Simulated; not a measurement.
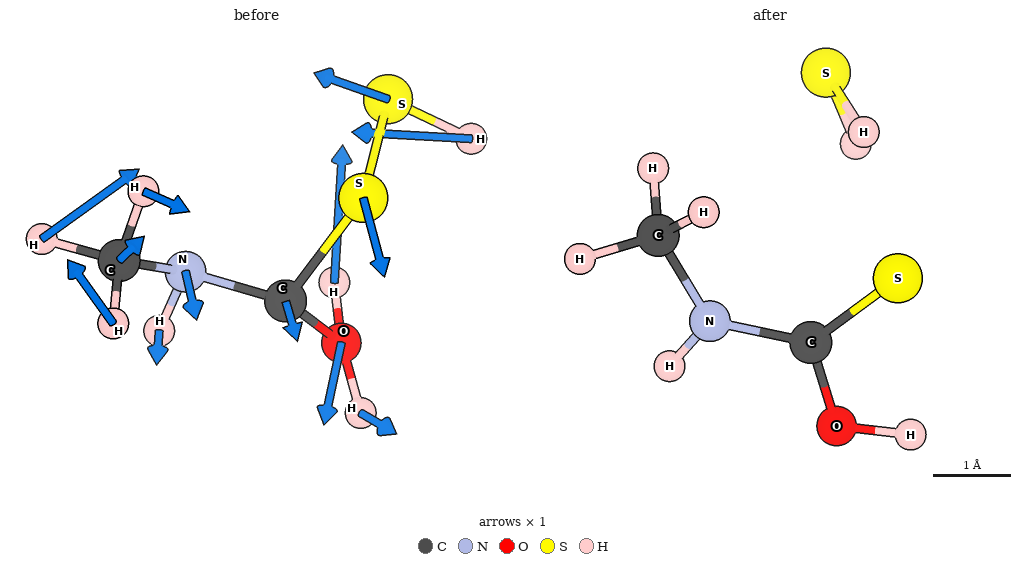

The structure of C2H7NOS2 before (left) and after (right) a relaxation, at one scale. The blue arrows give the displacements, at their true length.

The picture is a ball-and-stick view, seen at a tilt.

The run was meant to prepare an end point of a later path (hydrogen shift) calculation, from a guessed geometry; whether the relaxed structure still is that end point isn't judged here.

All numbers below come from an electronic-structure code, RKS PBE-D4/def2-SVP. (no spin polarisation; force threshold 0.02 eV/Å; at most 50 steps)

### What changed between the two?

The relaxation stopped without meeting its thresholds, so the last structure isn't shown to be converged. It used up its limit of 50 steps. After 44 accepted moves (49 points after the start) the energy has fallen by 5.322 eV. Largest force component: 3.6 eV/Å at the start, 0.026 eV/Å at the end. The line search rejected the trial steps at points 20, 26, 33, 36, 41 of the run, counted from 0. The atom that moves furthest after the best rigid fit is an H atom (1.96 Å). By element the largest moves are H 1.96 Å, S 1.24 Å, O 1.20 Å, N 0.74 Å, C 0.56 Å. Some distances before and after: H–O 0.973 → 4.093 Å, S–S 2.070 → 3.794 Å, H–S 2.628 → 1.362 Å, C–O 1.494 → 1.354 Å. New bonds form: H–S (2.63 → 1.36 Å). Bonds break: H–O (0.97 → 4.09 Å), S–S (2.07 → 3.79 Å). Bond angles that change, for instance: C–N–C 110.4° → 125.2°, O–C–S 107.6° → 121.9°, N–C–S 115.2° → 126.8°. The run took 2.6 min on 2 threads of Arm Neoverse V1, on a shared host, peak memory 0.18 GiB.
